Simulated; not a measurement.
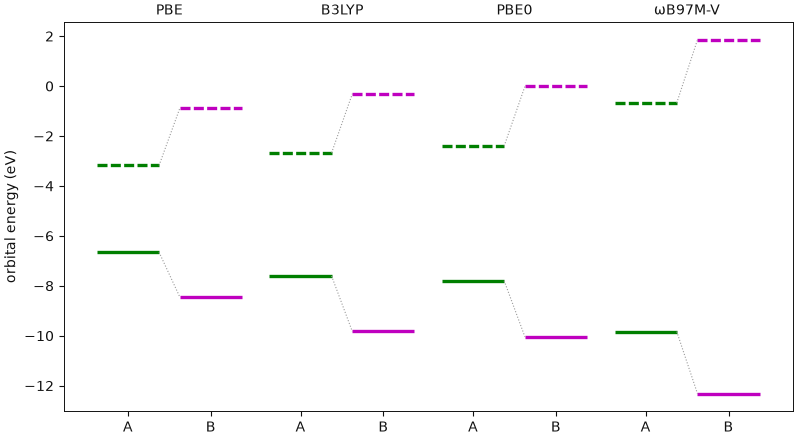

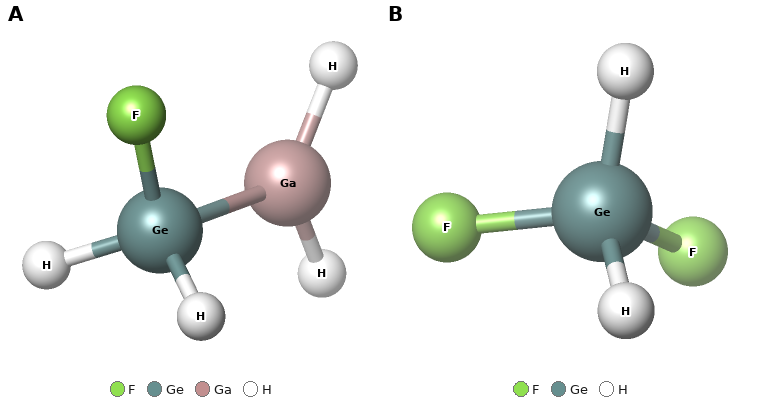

One change: A, GaGeH₄F (SMILES [F][GeH2][GaH2]), becomes B, GeH₂F₂ (SMILES [F][GeH2][F]). GaH₂ on Ge is replaced by F. HOMO (solid) and LUMO (dashed) computed in def2-TZVPP at PBE0-D4/def2-TZVP geometries, both minima by their frequencies, gas phase. Empty levels above zero depend strongly on the basis.

> What does the change do to HOMO and LUMO?

PBE: the HOMO falls by 1.79 eV, the LUMO rises by 2.29 eV, and the separation goes from 3.47 to 7.55 eV. B3LYP: the HOMO falls by 2.22 eV, the LUMO rises by 2.36 eV, and the separation goes from 4.94 to 9.52 eV. PBE0: the HOMO falls by 2.24 eV, the LUMO rises by 2.39 eV, and the separation goes from 5.40 to 10.02 eV. ωB97M-V: the HOMO falls by 2.48 eV, the LUMO rises by 2.52 eV, and the separation goes from 9.16 to 14.17 eV.

> Do the functionals agree on the effect?

They agree on the direction for both levels; the HOMO shift lies between −2.48 and −1.79 eV and the LUMO shift between 2.29 and 2.52 eV, while the separations themselves differ by up to 6.6 eV between functionals.
